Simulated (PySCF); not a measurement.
**Geometry relaxation of GeH$_{4}$**

The run: geometry relaxation of GeH$_{4}$. Method and program: RKS PBE0-D4/def2-TZVP, density fitting (PySCF 2.14.0).

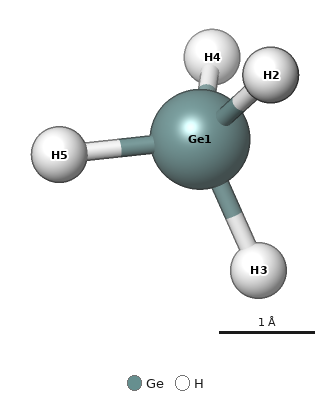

*The starting structure (ball-and-stick view, seen at a tilt; atoms are numbered from 1 in the order of the input). Sticks mark near contacts.*

### Input file
```python
import json, numpy as np
from pyscf import gto, scf, dft, mp, cc
EV, BOHR = 27.211386245988, 0.529177210903
mol = gto.M(atom="""
Ge -1.319556 0.923926 -1.370076
H 0.013161 1.558955 -0.952529
H -1.289770 0.617055 -2.873430
H -2.465282 1.900897 -1.072335
H -1.536934 -0.376442 -0.585873
""", basis="def2-tzvp", charge=0, spin=0, max_memory=7225, verbose=0)
def mean_field(mol, dm=None):
    mf = dft.RKS(mol, xc="pbe0").density_fit()
    mf.conv_tol = 1e-9; mf.grids.level = 4
    mf.kernel(dm0=dm)
    if not mf.converged: mf = mf.newton().run(mf.mo_coeff, mf.mo_occ)
    assert mf.converged
    return mf
def d4(mol):
    from pyscf.dispersion.dftd4 import DFTD4Dispersion
    real = gto.M(atom=[(mol.atom_pure_symbol(i), mol.atom_coord(i)) for i in range(5)], unit='B', charge=mol.charge, spin=None, basis='def2-svp', verbose=0)
    r = DFTD4Dispersion(real, xc="pbe0", atm=True).get_dispersion(grad=True); return r["energy"], r["gradient"]
def energy_and_gradient(mol, dm=None):
    mf = mean_field(mol, dm); e, g = d4(mol)
    return mf, (mf.e_tot + e) * EV, (mf.nuc_grad_method().kernel()[:5] + g) * EV / BOHR
out = {}
# rational-function steps on a BFGS-updated Hessian; the first Hessian (eV/A^2) comes from GFN2-xTB
H = np.load("h0.npy"); x = mol.atom_coords(unit="A").ravel(); dm = old = None; trust = 0.2; steps = []
for it in range(90):
    mol.set_geom_(x.reshape(-1, 3), unit="A"); mf, e, g = energy_and_gradient(mol, dm); g = g.ravel(); dm = mf.make_rdm1()
    print(f"relax step {it + 1}: E = {e:.6f} eV, largest force component {abs(g).max():.4f} eV/A", flush=True); steps.append([e, x.reshape(-1, 3).tolist(), (-g).reshape(-1, 3).tolist()])
    if abs(g).max() < 0.008: out['converged'] = True; break
    if old is not None:
        s, z = x - old[0], g - old[1]
        if s @ z > 1e-8: H = H + np.outer(z, z) / (s @ z) - np.outer(H @ s, H @ s) / (s @ H @ s)
        trust = max(0.03, trust / 2) if e > old[2] + 1e-4 else min(0.35, trust * 1.3)
    w, V = np.linalg.eigh(H); w = np.maximum(abs(w), 0.08); f = V.T @ g; M = np.diag(np.append(w, 0.0)); M[-1, :-1] = M[:-1, -1] = f
    dx = V @ (-f / (w - np.linalg.eigvalsh(M)[0])); big = np.linalg.norm(dx.reshape(-1, 3), axis=1).max(); dx *= min(1, trust / big)
    old = (x, g, e); x = x + dx
out.update(energy=e, forces=steps[-1][2], positions=steps[-1][1], steps=steps)
out['s2'] = mf.spin_square()[0]; out['nelec'] = mol.nelec
print(f"Total energy {out['energy']:.6f} eV, <S^2> {out['s2']:.4f}")
json.dump(out, open("out.json", "w"), default=float)
```

Launched with:
```bash
OMP_NUM_THREADS=4 python run.py
```

### What the program printed
```
relax step 1: E = -56575.730646 eV, largest force component 0.0162 eV/A
relax step 2: E = -56575.730662 eV, largest force component 0.0038 eV/A
Total energy -56575.730662 eV, <S^2> 0.0000
```

### Trajectory as extended XYZ (Å, eV, eV/Å), 2 frames, from step=1 to step=2
```
5
Properties=species:S:1:pos:R:3:forces:R:3 step=1 energy=-56575.73065
Ge   -1.3196    0.9239   -1.3701   -0.0078   0.0162  -0.0132
H     0.0132    1.5590   -0.9525    0.0047  -0.0019   0.0039
H    -1.2898    0.6171   -2.8734    0.0004  -0.0031   0.0035
H    -2.4653    1.9009   -1.0723    0.0032  -0.0074   0.0022
H    -1.5369   -0.3764   -0.5859   -0.0005  -0.0037   0.0037
5
Properties=species:S:1:pos:R:3:forces:R:3 step=2 energy=-56575.73066
Ge   -1.3197    0.9250   -1.3709    0.0034  -0.0038   0.0031
H     0.0137    1.5585   -0.9521   -0.0016  -0.0006  -0.0006
H    -1.2897    0.6164   -2.8736    0.0000  -0.0002  -0.0015
H    -2.4657    1.9001   -1.0717   -0.0023   0.0021   0.0005
H    -1.5368   -0.3757   -0.5859    0.0004   0.0024  -0.0015
```

### Results in brief

- outcome: converged
- total energy: −56575.7307 eV
- largest force (length of the vector) at the end: 0.006 eV/Å
- hardware: 4 threads of Oxide Virtual Turin-like, 27 GiB of memory available, shared host
- wall time: 3.7 s (CPU time 11 s)
- peak memory: 0.72 GiB
